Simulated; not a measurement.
# Random alloy of the fcc Cu-Al line, x = 0.25 (128 atoms): geometry optimisation

Aim: bring random alloy of the fcc Cu-Al line, x = 0.25 (128 atoms) to a nearby minimum of the energy and see what moves.

Main program and level: unnamed code; Kohn-Sham DFT, PBE, PAW (set soft_2), plane waves.

## Step 1: Set-up

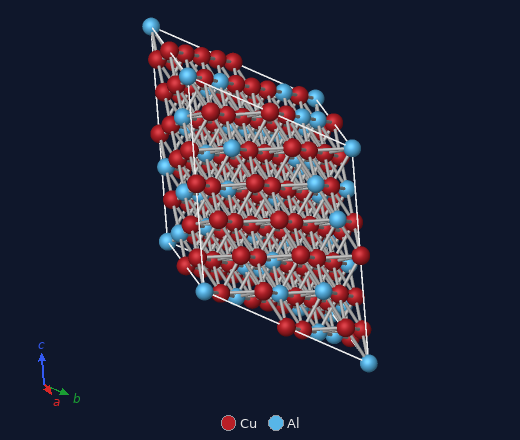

The starting structure, seen slightly off an axis (copper red, aluminium blue). Some periodic images of atoms are drawn too.

The cell holds 128 atoms: 96 Cu and 32 Al. Cell: a = 12.943 Å, b = 12.943 Å, c = 12.943 Å, α = 109.5°, β = 109.5°, γ = 109.5°. It derives from Cu (fcc Cu-Al) and Al. Fcc Cu-Al: 128 atoms, 32 of 128 Cu sites given to Al at random, cell and internal coordinates interpolated linearly between the end members (Vegard's rule); not relaxed, displaced by a Gaussian of 0.02 Å. Lattice constants are starting values near those of PBE.

Before any run, some limits are plain. The host structure and its lattice constant were typed by rule, without a check against the phase diagram.

## Step 2: Single point at the start

The forces at the start show how far the geometry lies from a minimum of this functional.

input.yaml reads:

```yaml
crystal:
  lattice:
    - [-7.4725, 7.4725, 7.4725]
    - [7.4725, -7.4725, 7.4725]
    - [7.4725, 7.4725, -7.4725]
  atoms:
    - { symbol: Cu, position: [0.49847, 0.00147, 0.00136] }
    - { symbol: Cu, position: [0.74808, 0.12048, 0.12472] }
    - { symbol: Cu, position: [0.62441, 0.25276, 0.12632] }
    - { symbol: Al, position: [0.6242, 0.12191, 0.25162] }
    - { symbol: Al, position: [0.751, 0.25109, 0.99905] }
    - { symbol: Cu, position: [0.99859, 0.37235, 0.1233] }
    - { symbol: Al, position: [0.87431, 0.49858, 0.12584] }
    - { symbol: Cu, position: [0.87688, 0.3772, 0.25274] }
    - { symbol: Cu, position: [0.74892, 0.00104, 0.25029] }
    - { symbol: Cu, position: [0.00035, 0.12446, 0.37339] }
    - { symbol: Cu, position: [0.87355, 0.24815, 0.37354] }
    - { symbol: Cu, position: [0.87408, 0.12385, 0.49797] }
    - { symbol: Al, position: [0.00253, 0.00073, 0.99882] }
    - { symbol: Cu, position: [0.24856, 0.12481, 0.12574] }
    - { symbol: Cu, position: [0.12733, 0.24907, 0.12627] }
    - { symbol: Cu, position: [0.12807, 0.12696, 0.2494] }
    - { symbol: Cu, position: [0.25123, 0.25056, 0.00099] }
    - { symbol: Al, position: [0.498, 0.37406, 0.123] }
    - { symbol: Al, position: [0.37691, 0.50084, 0.12551] }
    - { symbol: Cu, position: [0.37657, 0.37743, 0.25163] }
    - { symbol: Cu, position: [0.50236, 0.49968, 0.00067] }
    - { symbol: Cu, position: [0.75055, 0.6245, 0.12525] }
    - { symbol: Cu, position: [0.62996, 0.75444, 0.12855] }
    - { symbol: Cu, position: [0.62239, 0.62246, 0.2462] }
    - { symbol: Al, position: [0.75159, 0.75064, 0.00139] }
    - { symbol: Cu, position: [0.0007, 0.8734, 0.12188] }
    - { symbol: Cu, position: [0.87572, 1.0e-05, 0.12633] }
    - { symbol: Cu, position: [0.8758, 0.87528, 0.24998] }
    - { symbol: Cu, position: [0.24926, 0.99937, 0.25042] }
    - { symbol: Al, position: [0.50167, 0.12702, 0.37567] }
    - { symbol: Cu, position: [0.37475, 0.2511, 0.37685] }
    - { symbol: Cu, position: [0.37567, 0.12425, 0.49971] }
    [... 90 atom lines left out ...]
    - { symbol: Cu, position: [0.62206, 0.00147, 0.87197] }
    - { symbol: Al, position: [0.6244, 0.87481, 0.00046] }
    - { symbol: Al, position: [0.0019, 0.7536, 0.75059] }
    - { symbol: Al, position: [0.25181, 0.8747, 0.87862] }
    - { symbol: Cu, position: [0.1271, 0.99879, 0.87361] }
    - { symbol: Cu, position: [0.12234, 0.87445, 0.99799] }
kpoints:
  mp_grid: { grid: [2, 2, 2] }
hamiltonian:
  xc: pbe
scf:
  occupations: { method: fermi_dirac, width: 0.1 }
output:
  forces: true
```

Command:

```sh
$ dft run input.yaml --threads 6 --pin off --max-ram 102400MiB --backend cuda --events-out ev --progress --plain --runs-dir out
```

Numbers of over 12 decimals in the logs are rounded to 6 here.

The program printed:

```text
Engine: dft, x86_64-unknown-linux-gnu
Pseudopotentials: kind: paw
Pseudopotential: Cu, paw, valence charge 19, recommended cutoff 420 eV (normal), Cu.paw
Pseudopotential: Al, paw, valence charge 3, recommended cutoff 420 eV (normal), Al.paw
Functional definition: PBE
  parameter kappa = 0.804
  parameter beta = 0.066725
  exchange = pbe_x(kappa = kappa, mu = beta*pi^2/3)
  correlation = pbe_c(beta = beta)
concurrent solve slots: 4 of 6 are kept, ahead of what memory takes: no pass of the eigensolver takes more rounds on 4
device memory: the entry about to start is reckoned to put 35.4 GiB on a device that reports 78.6 GiB free
GPU FFT provider: cuFFT
GPU libraries: cuBLAS 13.8.2, cuFFT 12.4.0, cuSOLVER 12.3.4
Crystal: 128 atoms, lattice volume = 1669.005 Å³
Basis set: ecut = 420 eV, 32565 PW (Γ), exchange–correlation on 180×180×180 points (8 copies of the dense FFT grid, shifted against one another)
Bands: 1088, of which v1, the nominal top of the filled ones, is band 960 counted from 1 (959 counted from 0)
Symmetry: 1 space group operations
Space group: P1 (ITA 1), of the structure as read, at distance tolerance 1.2e-4 Å
k-points: 8
Non-local potential: Cu, projectors of the file, l = 0: 3, l = 1: 2, l = 2: 3, l = 3: 1
Non-local potential: Al, projectors of the file, l = 0: 2, l = 1: 2, l = 2: 1
PAW form: soft (Blöchl's): semilocal exchange-correlation on the pseudo side does not see the compensation charge
PAW one-centre angular grid: Cu, 590 points (default); XC on 64 Gauss nodes
PAW one-centre angular grid: Al, 110 points (default); XC on 64 Gauss nodes
Initial density: superposition of atomic densities (neutral atoms: chi_scale 0, normalization atom), corrected by the library's trained network
Initial wavefunctions: pseudopotential atomic-orbital guess
GPU buffer pool allocated for 729000 grid points (all kernels)
GPU transforms: local potential and band sums: pruned to the plane-wave sphere, on 90×90×90
Functional: x = pbe(κ = 0.804, μ = 0.219515), c = pbe(β = 0.066725)
SCF iter   1: F=—  HF=-653230.788183 eV  |F-HF|=—  |Δ(HF+E_count)|=         —  Δρ=3.47e-3  dr2=3.40e-1  ethr=1.77e-3  ⟨swp⟩=5.0  Hψ=27534  notcnv=0  defer=502
preconditioner: auto → Kerker (q_TF=auto, 2.793 Å⁻¹)  [metal: Δε(μ)=0.006 eV  Ē_g=6.749 eV  σ=0.100 eV  W_gap=0.01  n_scr=626 (ndim 8)  ℏωp=30.8 eV  f_vac=0.000  D(μ)=38.37/eV (n_scr^D=224)]
SCF iter   2: F=—  HF=-653230.770596 eV  |F-HF|=—  |Δ(HF+E_count)|=   1.76e-2  Δρ=1.10e-3  dr2=1.08e-1  ethr=1.77e-5  ⟨swp⟩=2.0  Hψ=13572  notcnv=0  defer=502
SCF iter   3: F=—  HF=-653230.782185 eV  |F-HF|=—  |Δ(HF+E_count)|=   1.16e-2  Δρ=9.31e-4  dr2=5.25e-2  ethr=5.62e-6  ⟨swp⟩=1.0  Hψ=8169  notcnv=0  defer=502
SCF iter   4: F=—  HF=-653230.796366 eV  |F-HF|=—  |Δ(HF+E_count)|=   1.42e-2  Δρ=2.88e-4  dr2=5.44e-3  ethr=2.73e-6  ⟨swp⟩=2.0  Hψ=8401  notcnv=0  defer=502
SCF iter   5: F=—  HF=-653230.757065 eV  |F-HF|=—  |Δ(HF+E_count)|=   3.93e-2  Δρ=7.90e-5  dr2=2.36e-4  ethr=2.83e-7  ⟨swp⟩=2.0  Hψ=8508  notcnv=0  defer=502
SCF iter   6: F=—  HF=-653230.780857 eV  |F-HF|=—  |Δ(HF+E_count)|=   2.38e-2  Δρ=6.95e-5  dr2=9.25e-5  ethr=1.23e-8  ⟨swp⟩=2.0  Hψ=15677  notcnv=0  defer=502
SCF iter   7: F=—  HF=-653230.780770 eV  |F-HF|=—  |Δ(HF+E_count)|=   8.68e-5  Δρ=3.06e-5  dr2=2.57e-5  ethr=4.82e-9  ⟨swp⟩=2.0  Hψ=15860  notcnv=0  defer=502
SCF iter   8: F=—  HF=-653230.780768 eV  |F-HF|=—  |Δ(HF+E_count)|=   2.95e-6  Δρ=7.90e-6  dr2=2.86e-6  ethr=1.34e-9  ⟨swp⟩=2.0  Hψ=15370  notcnv=0  defer=502
SCF iter   9: F=—  HF=-653230.780767 eV  |F-HF|=—  |Δ(HF+E_count)|=   2.13e-7  Δρ=3.09e-6  dr2=4.82e-7  ethr=1.49e-10  ⟨swp⟩=2.0  Hψ=12892  notcnv=0  defer=502
SCF iter  10: F=—  HF=-653230.780767 eV  |F-HF|=—  |Δ(HF+E_count)|=   2.07e-8  Δρ=4.32e-6  dr2=2.26e-7  ethr=5.21e-12  ⟨swp⟩=4.0  Hψ=28142  notcnv=0
SCF iter  11: F=-653230.780767 eV  HF=-653230.780767 eV  |F-HF|=1.18e-8  |Δ(HF+E_count)|=   1.96e-7  Δρ=7.22e-7  dr2=1.71e-8  ethr=5.21e-12  ⟨swp⟩=1.2  Hψ=24597  notcnv=0
SCF 1 converged in 11 iterations: F = -653230.780767 eV  dr2 = 1.71e-8
  greatest PAW one-centre occupation: 1.000 electrons in one spin orbital (limit 2), on the Cu atom at site 60 (counted from 0), in its partial waves of l = 0
SCF converged after 11 iterations
Free energy (F): -653230.780767 eV
Harris-Foulkes:  -653230.780767 eV  (|F-HF|=1.18e-8)
Internal energy: -653229.509368 eV  (E = F + TS)
E sigma→0 (E₀):  -653230.145067 eV
Entropy (-TS):   -1.271399 eV (-9.933 meV/atom)
Fermi energy:    13.964364 eV
--- Per-component energies (eV) ---
  E_band       = -39176.968870
  E_kinetic    = 29495.741296
  E_local      = -484905.917069  (includes V_loc(G=0)·N_el)
  E_nonlocal   = 37728.353423
  E_hartree    = 217008.409379
  E_xc         = -9859.429143
  E_vxc        = -12007.848692  (∫ρ·V_xc dr)
  E_paw        = -174595.314842  (= ΣΔE_a)
  E_vpaw       = -43504.114950  (= ΣTr[D̂ρ^β])
  E_aug_tail   = 0.021291  (compensation charges beyond the density's cutoff)
  E_ewald      = -268101.373702
  E_smearing   = -1.271399  (= −TS)
  E_closure    = -0.000000  (closes the sum)
  Σ components = -653230.780767   (vs F -653230.780767, Δ=0.00e0)
--- Forces (eV/Å), atoms counted from 1 ---
  atom   1  Cu    -0.01095717     0.04361291     0.05954324
  atom   2  Cu     0.14301270    -0.10641960     0.28501915
  atom   3  Cu    -0.18002840     0.15369667    -0.10827416
  atom   4  Al    -0.68891478    -0.66205298     1.73287373
  atom   5  Al    -0.36255138     0.04855093    -0.65528507
  atom   6  Cu     0.06425617     0.04600179     0.09192217
  atom   7  Al    -0.36651725     0.01119154     0.77166711
  atom   8  Cu    -0.17831089     0.03601793    -0.04804452
  atom   9  Cu    -0.12300178     0.17456917     0.09227609
  atom  10  Cu     0.12279421    -0.10903528     0.01736732
  atom  11  Cu     0.05458685     0.05739489     0.26981945
  atom  12  Cu    -0.01408660     0.07122417    -0.00655074
  atom  13  Al     0.21739913    -0.04210943    -0.08208388
  atom  14  Cu     0.04546437     0.03674305     0.11021233
[...]
atom 127  Cu     0.17708644    -0.16471686    -0.01799002
  atom 128  Cu     0.05724720     0.19378253     0.08442551
  max |Σ_I F_I| component: 1.48e-5 eV/Å
```

Run time: 9.8 s. Hardware: 1 × NVIDIA H100 80GB HBM3 with 6 threads of AMD EPYC 7R13 (Zen 3), shared host; peak memory 1.8 GiB; 21 s of CPU time.

That memory is the host's; the program planned up to 35.4 GiB on the GPU.

The run gave:

| Quantity | Value |
| --- | --- |
| free energy | -653230.7808 eV |
| free energy per atom | -5103.3655 eV/atom |
| SCF cycles | 11 |
| r.m.s. force component | 0.308 eV/Å |
| longest force | 1.979 eV/Å |
| Fermi energy | 13.96 eV |

The r.m.s. force component of 0.31 eV/Å sets the starting point.

Length of the force by element:

| element | coordination | atoms | mean length of the force (eV/Å) | spread | least | most |
| --- | --- | --- | --- | --- | --- | --- |
| Al | all | 32 | 0.927 | 0.402 | 0.236 | 1.98 |
| Cu | all | 96 | 0.180 | 0.0825 | 0.0346 | 0.422 |

## Step 3: Cell and atoms relaxed

The cell is relaxed with the atoms, since the starting lattice needn't suit this functional.

input.yaml: that of step 2 with these lines changed.

```diff
@@ -15 +15,5 @@
   forces: true
+relax:
+  f_tol: 0.04
+  max_steps: 150
+  cell: {}
```

The program printed:

```text
[...]
GPU FFT provider: cuFFT
GPU libraries: cuBLAS 13.8.2, cuFFT 12.4.0, cuSOLVER 12.3.4
Crystal: 128 atoms, lattice volume = 1669.005 Å³
Basis set: ecut = 420 eV, 32565 PW (Γ), exchange–correlation on 180×180×180 points (8 copies of the dense FFT grid, shifted against one another)
Bands: 1152, of which v1, the nominal top of the filled ones, is band 960 counted from 1 (959 counted from 0)
Symmetry: 1 space group operations
[...]
k-points: 8
[...]
GPU buffer pool allocated for 729000 grid points (all kernels)
[...]
SCF iter   1: F=—  HF=-653230.795697 eV  |F-HF|=—  |Δ(HF+E_count)|=         —  Δρ=3.54e-3  dr2=3.51e-1  ethr=1.77e-3  ⟨swp⟩=5.1  Hψ=32775  notcnv=0  defer=432
[...]
SCF iter  11: F=-653230.780767 eV  HF=-653230.780767 eV  |F-HF|=8.03e-9  |Δ(HF+E_count)|=   1.24e-7  Δρ=5.58e-7  dr2=1.11e-8  ethr=5.21e-12  ⟨swp⟩=1.0  Hψ=24790  notcnv=0
SCF 1 converged in 11 iterations: F = -653230.780767 eV  dr2 = 1.11e-8
[...]
relax step   1: F+E_penalty+E_count = -653230.78076706 eV  Δ(F+E_penalty+E_count) = +0.000e0 eV  max|allowed force component| = 1.733e0 eV/Å  Δτ_max = 0.0000 Å  P = -3.314 GPa  Ω = 1669.005 Å³  (11 SCF iters, dr2 threshold 1.00e-7 eV, accepted)
[...]
relax step   2: F+E_penalty+E_count = -653233.03223853 eV  Δ(F+E_penalty+E_count) = -2.251e0 eV  max|allowed force component| = 7.231e-1 eV/Å  Δτ_max = 0.1060 Å  P = -1.169 GPa  Ω = 1634.448 Å³  energy of the carried Pulay correction = +1.871e-2 eV  (8 SCF iters, dr2 threshold 1.28e-5 eV, accepted)
[...]
relax step   3: F+E_penalty+E_count = -653233.69296526 eV  Δ(F+E_penalty+E_count) = -6.607e-1 eV  max|allowed force component| = 3.645e-2 eV/Å  Δτ_max = 0.1152 Å  P = +0.012 GPa  Ω = 1619.307 Å³  energy of the carried Pulay correction = +2.703e-2 eV  (8 SCF iters, dr2 threshold 1.28e-5 eV, accepted)
[...]
relax step   4: F+E_penalty+E_count = -653233.66323162 eV  Δ(F+E_penalty+E_count) = +2.973e-2 eV  max|allowed force component| = 3.659e-2 eV/Å  Δτ_max = 0.0000 Å  P = +0.028 GPa  Ω = 1619.307 Å³  stress off target by 4.24e-2 GPa  SCF on the basis re-selected at this cell (its energy is not comparable with the rows above)  (8 SCF iters)
basis re-selected at this cell: Δ(F+E_penalty+E_count) = +2.973e-2 eV, ΔP = +0.016 GPa vs the last step (what re-selecting the basis moved, of the pressure what is left beyond the Pulay correction that the steps carried, after the strain that the cell walked since its last selection, [...]
SCF converged after 8 iterations
Free energy (F): -653233.663232 eV
[...]
Internal energy: -653232.435506 eV  (E = F + TS)
E sigma→0 (E₀):  -653233.049369 eV
Entropy (-TS):   -1.227725 eV (-9.592 meV/atom)
Fermi energy:    14.539631 eV
[...]
--- Forces (eV/Å), atoms counted from 1 ---
  atom   1  Cu     0.01424931    -0.01085743    -0.00786924
  atom   2  Cu    -0.00134753     0.00449902    -0.00169739
  atom   3  Cu    -0.01444181     0.00552251    -0.01603756
  atom   4  Al    -0.00175933    -0.02118711    -0.01142870
  atom   5  Al     0.00222251     0.00390464     0.02558342
  atom   6  Cu     0.00890404    -0.01669491     0.01595402
  atom   7  Al    -0.00259287     0.00454680    -0.01967496
  atom   8  Cu     0.00156299     0.00919671     0.01540415
  atom   9  Cu     0.01559053    -0.00035149    -0.00312844
  atom  10  Cu    -0.00610279     0.01382607     0.01526305
  atom  11  Cu     0.00814830    -0.00328910    -0.00015408
  atom  12  Cu     0.00670033    -0.01367042    -0.01506678
  atom  13  Al     0.00545916     0.00485864     0.00233546
  atom  14  Cu    -0.00797065    -0.01620069     0.00419620
[...]
atom 127  Cu     0.00251687    -0.00917987     0.00329214
  atom 128  Cu    -0.01127144    -0.00061396     0.00114847
  max |Σ_I F_I| component: 8.68e-7 eV/Å
--- Stress (GPa, compression-positive) ---
        0.030855      -0.001452       0.000298
       -0.001452       0.041738      -0.003550
        0.000298      -0.003550       0.012512
  P = ⅓ Tr σ = 0.0284 GPa (0.284 kbar)
--- Band table (eV; the first three rows and the last of 8) ---
[...]
--- Relaxed structure (3 steps of the walk, 3 accepted, 1 SCFs on fresh bases) ---
  F+E_penalty+E_count = -653233.66323162 eV   max|allowed force component| = 3.659e-2 eV/Å   (the final SCF, on the basis selected at the relaxed cell)
  cell:  # Å, volume = 1619.3072 Å³
    - [-7.390496, 7.393008, 7.356666]
    - [7.402810, -7.404041, 7.380013]
    - [7.419848, 7.433393, -7.367699]
  atoms:
    - { symbol: Cu, position: [0.496663, 0.000941432, -0.000770206] }
    - { symbol: Cu, position: [0.754367, 0.125394, 0.124711] }
    - { symbol: Cu, position: [0.626206, 0.252031, 0.126263] }
    - { symbol: Al, position: [0.634730, 0.131183, 0.245700] }
[...]
- { symbol: Cu, position: [0.125806, 0.874371, 1.000420] }
```

The job ended after 33 s (1 × NVIDIA H100 80GB HBM3 with 6 threads; peak memory 2 GiB).

That memory is the host's; the program planned up to 36.1 GiB on the GPU.

The program notes that the band table was not solved further than the SCF left it.

Relaxation path:

| step | energy less that of the first step (eV) | largest force component (eV/Å) | pressure (GPa) | volume (Å³) |
| --- | --- | --- | --- | --- |
| 1 | 0.0000 | 1.7329 | -3.31 | 1669.01 |
| 2 | -2.2515 | 0.7231 | -1.17 | 1634.45 |
| 3 | -2.9122 | 0.0364 | 0.01 | 1619.31 |
| 4* | -2.8825 | 0.0366 | 0.03 | 1619.31 |

Relaxation steps marked * repeat the geometry before them on a plane-wave basis chosen anew for their cell, so energy and pressure can jump there.

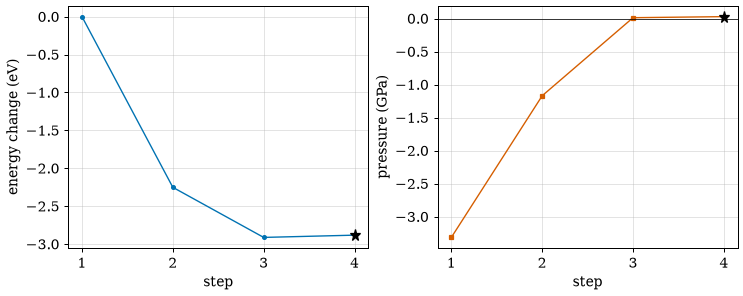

Energy and pressure along the relaxation. Stars mark steps on a basis chosen anew.

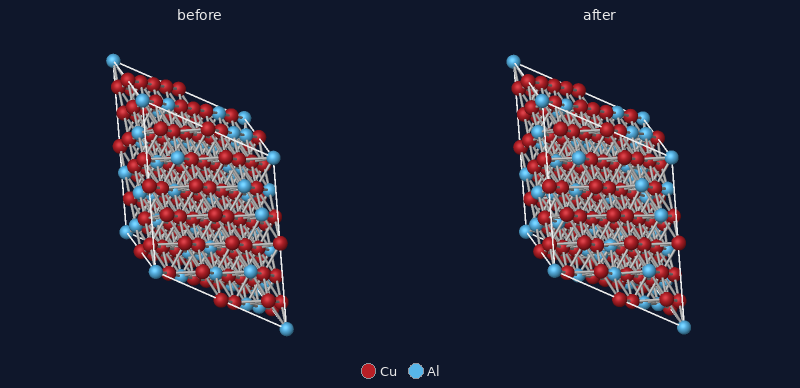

Before and after, at one scale.

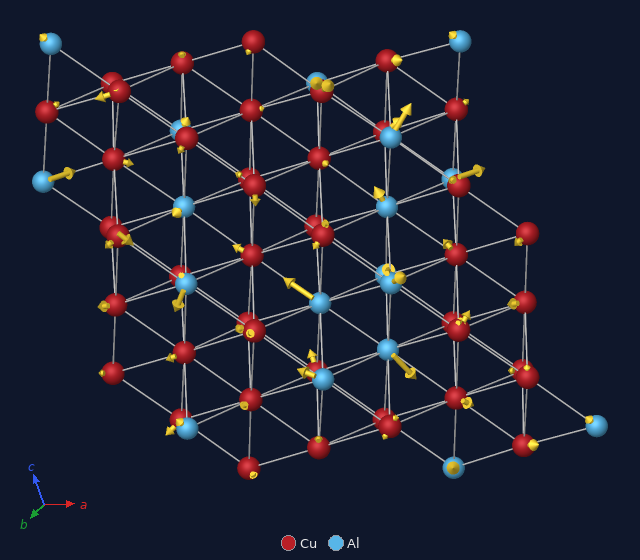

Displacements in the relaxation, exaggerated, measured against the changing cell; the longest in the cell stands for 0.20 Å. Drawn is a slice 4 Å thick, seen along the normal of the ac plane.

| cell as run | before | after | change |
| --- | --- | --- | --- |
| a (Å) | 12.943 | 12.783 | -1.2 % |
| b (Å) | 12.943 | 12.810 | -1.0 % |
| c (Å) | 12.943 | 12.829 | -0.9 % |
| α (°) | 109.47 | 109.36 | -0.1 % |
| β (°) | 109.47 | 109.26 | -0.2 % |
| γ (°) | 109.47 | 109.69 | +0.2 % |
| volume (Å³/atom) | 13.04 | 12.65 | -3.0 % |

The atoms that moved most (Å, as changes of fractional coordinates times the final cell):

| atom | dx | dy | dz | length |
| --- | --- | --- | --- | --- |
| Al4 | -0.053 | -0.035 | 0.189 | 0.200 |
| Al125 | 0.068 | -0.072 | -0.164 | 0.191 |
| Al30 | 0.170 | -0.004 | -0.070 | 0.184 |
| Al80 | -0.040 | 0.100 | 0.148 | 0.183 |
| Al113 | 0.014 | 0.105 | 0.143 | 0.178 |
| Al65 | -0.068 | -0.129 | -0.094 | 0.174 |
| Al86 | 0.049 | -0.146 | 0.051 | 0.162 |
| Al49 | -0.012 | 0.153 | -0.033 | 0.157 |

The relaxation changed the energy by -22.5 meV/atom, and atoms moved by 0.087 Å r.m.s., 0.2 Å at most.

## Step 4: Structure statistics after relaxation

Bonds before and after, by the cutoffs listed below:

| pair | bonds before | bonds after | mean before (Å) | mean after (Å) | spread before (Å) | spread after (Å) |
| --- | --- | --- | --- | --- | --- | --- |
| Cu-Cu | 428 | 428 | 2.642 | 2.616 | 0.027 | 0.031 |
| Cu-Al | 296 | 296 | 2.644 | 2.599 | 0.029 | 0.047 |
| Al-Al | 44 | 44 | 2.636 | 2.741 | 0.031 | 0.060 |

Density 7.14 g/cm³, 12.65 Å³ an atom.

g(r), total and by pair (bins of 0.2 Å):

| r (Å) | total | Cu-Cu | Cu-Al | Al-Al |
| --- | --- | --- | --- | --- |
| 2.40 | 0.01 | 0.00 | 0.03 | 0.00 |
| 2.60 | 8.35 | 8.67 | 8.87 | 2.11 |
| 2.80 | 0.46 | 0.06 | 0.28 | 5.12 |
| 3.00 | 0.01 | 0.00 | 0.00 | 0.15 |
| 3.20 | 0.00 | 0.00 | 0.00 | 0.00 |
| 3.40 | 0.01 | 0.00 | 0.03 | 0.00 |
| 3.60 | 1.11 | 1.16 | 1.05 | 0.98 |
| 3.80 | 1.08 | 1.06 | 1.08 | 1.33 |
| 4.00 | 0.01 | 0.00 | 0.01 | 0.00 |
| 4.20 | 0.00 | 0.00 | 0.00 | 0.07 |
| 4.40 | 1.64 | 1.26 | 2.09 | 2.39 |
| 4.60 | 4.22 | 4.51 | 4.09 | 2.31 |
| 4.80 | 0.02 | 0.00 | 0.02 | 0.17 |
| 5.00 | 0.04 | 0.00 | 0.05 | 0.34 |
| 5.20 | 1.92 | 2.16 | 1.62 | 1.45 |
| 5.40 | 0.26 | 0.07 | 0.48 | 0.57 |
| 5.60 | 0.07 | 0.00 | 0.15 | 0.20 |
| 5.80 | 2.71 | 2.95 | 2.43 | 2.19 |
| 6.00 | 0.75 | 0.55 | 1.05 | 0.81 |
| 6.20 | 0.04 | 0.00 | 0.08 | 0.20 |
| 6.40 | 0.88 | 0.99 | 0.74 | 0.80 |
| 6.60 | 0.06 | 0.00 | 0.13 | 0.15 |
| 6.80 | 1.85 | 1.65 | 2.03 | 2.51 |
| 7.00 | 3.17 | 3.43 | 2.87 | 2.56 |
| 7.20 | 0.08 | 0.02 | 0.11 | 0.37 |
| 7.40 | 0.45 | 0.50 | 0.41 | 0.30 |
| 7.60 | 0.13 | 0.04 | 0.20 | 0.52 |
| 7.80 | 2.27 | 2.54 | 1.99 | 1.59 |

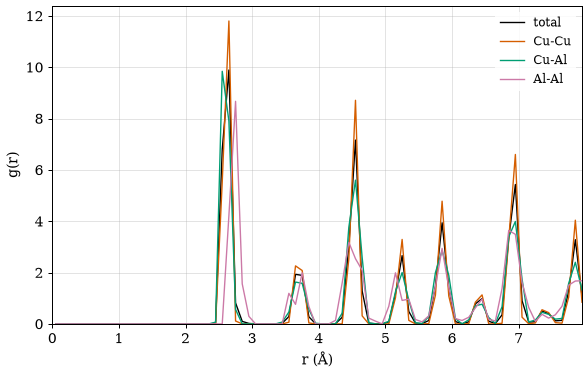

Pair distribution functions.

Neighbours by pair of elements; one cutoff, the widest of the pairs' first minima of g(r), serves all pairs of this metal:

| pair A-B | cutoff (Å) | bonds | mean length (Å) | spread (Å) | shortest (Å) | B about A | A about B |
| --- | --- | --- | --- | --- | --- | --- | --- |
| Cu-Cu | 3.18 | 428 | 2.62 | 0.031 | 2.54 | 8.92 | 8.92 |
| Cu-Al | 3.18 | 296 | 2.60 | 0.047 | 2.50 | 3.08 | 9.25 |
| Al-Al | 3.18 | 44 | 2.74 | 0.06 | 2.66 | 2.75 | 2.75 |

How many atoms have how many bonded neighbours:

| element | mean | 12 |
| --- | --- | --- |
| Al | 12 | 32 |
| Cu | 12 | 96 |

For some of the pairs, g(r) has its first main peak near 2.62 Å (Cu-Cu), 2.60 Å (Cu-Al) and 2.74 Å (Al-Al). With the cutoffs above, all Al atoms have 12 and all Cu atoms have 12 bonded neighbours.

(Continued in part 2 of 3.)

[Logs are printed without paths, hosts, clocks, repeated set-up lines and the standing remarks that a program may print on its own settings, such as how far it seeks lower states.]

[Hosts, paths, dates, database ids (printed as entryN), source tags and the programs' standing remarks are cut or masked in the printed files.]
